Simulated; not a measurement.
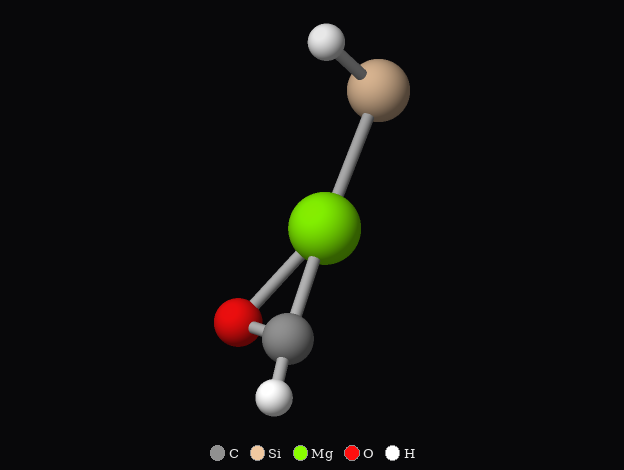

Rendered structure (ball-and-stick style). Every bond is drawn as one stick, whatever its order.

The computed structure is the end point of a PBE0-D4/def2-TZVP optimisation. No frequency run is at hand to confirm it as a minimum.

> What is the molecular formula?

CH2MgOSi, 6 atoms: 1 carbon, 2 hydrogen, 1 magnesium, 1 oxygen and 1 silicon.

> How many atoms are distinct by symmetry?

6: 1 C, 1 Si, 1 Mg, 1 O, 1 H, 1 H.

> Give the symmetry (Schoenflies symbol).

C1.

> How many bonds of each kind are drawn?

1 Mg–Si, 1 C–H, 1 Si–H, 1 C–O, 1 Mg–O, 1 C–Mg. Sticks follow a distance rule.

More results for the same structure follow; atom numbers are the same in all pictures, views and colours differ.

**Charges**

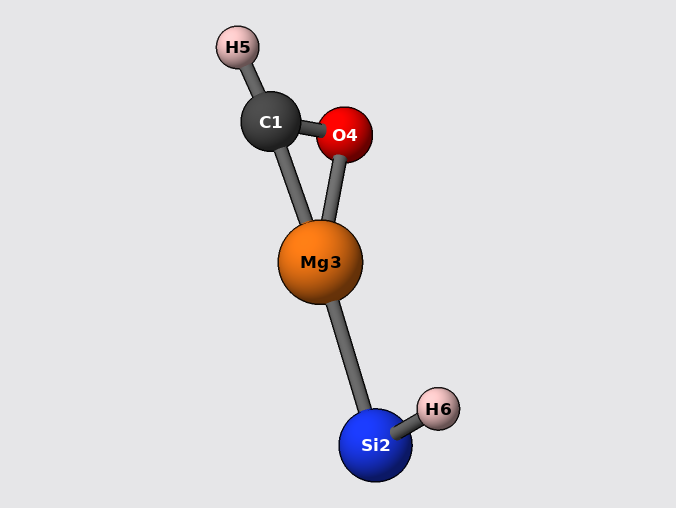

The questions are on Mulliken charges. No frequency run is at hand to confirm it as a minimum. Level of theory: RKS PBE0-D4/def2-TZVP.

List the Mulliken charges.

```tsv
atom	value (e)
C1	−0.13
Si2	−0.21
Mg3	0.55
O4	−0.30
H5	0.10
H6	−0.01
```

**Electronic properties**

No frequency run is at hand to confirm it as a minimum. Method: RKS PBE0-D4/def2-TZVPP.

> What is the HOMO–LUMO gap?

2.47 eV.

> Give the HOMO energy (Kohn–Sham orbital) at this level.

−5.70 eV.

**Dipole moment**

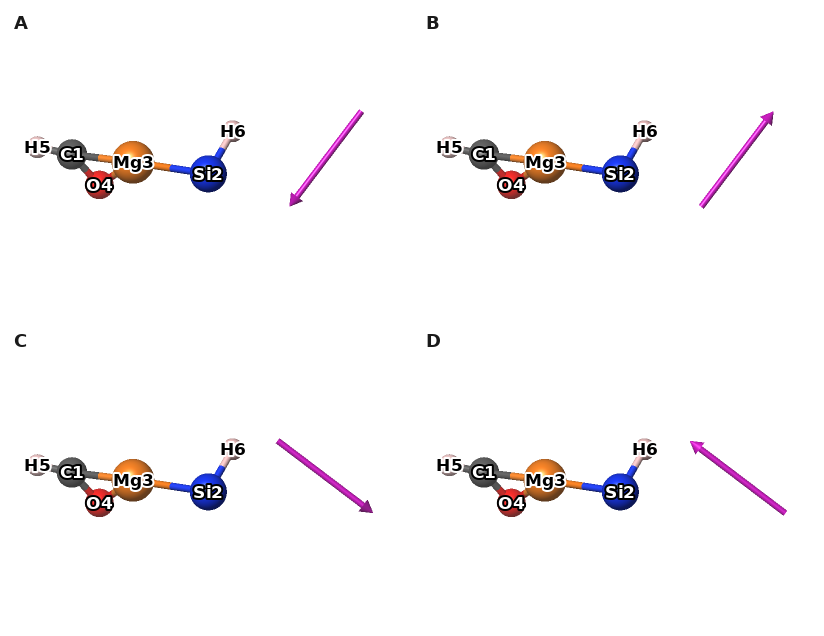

The same molecule four times, each with an arrow. No frequency run is at hand to confirm it as a minimum. Level of theory: RKS PBE0-D4/def2-TZVP.

> Which arrow points along the dipole moment, from the negative to the positive end?

D. The dipole moment is 1.09 D; it points from the side of Si2 to the side of H5 (the outermost atoms at the two ends).

Mulliken values depend strongly on the basis set and can even reverse the polarity of a bond.

Wall times with 6 atoms in the input: PBE0-D4/def2-TZVPP, 2.5 s; PBE0-D4/def2-TZVP, 29 s. They ran on 2 threads of Arm Neoverse V1. Launch command: `dft run in.yaml --threads 2 --pin off --events-out ev --progress --plain --max-ram 4352MiB`. This isn't a like-for-like benchmark. The hosts were shared, and the program was a development build.
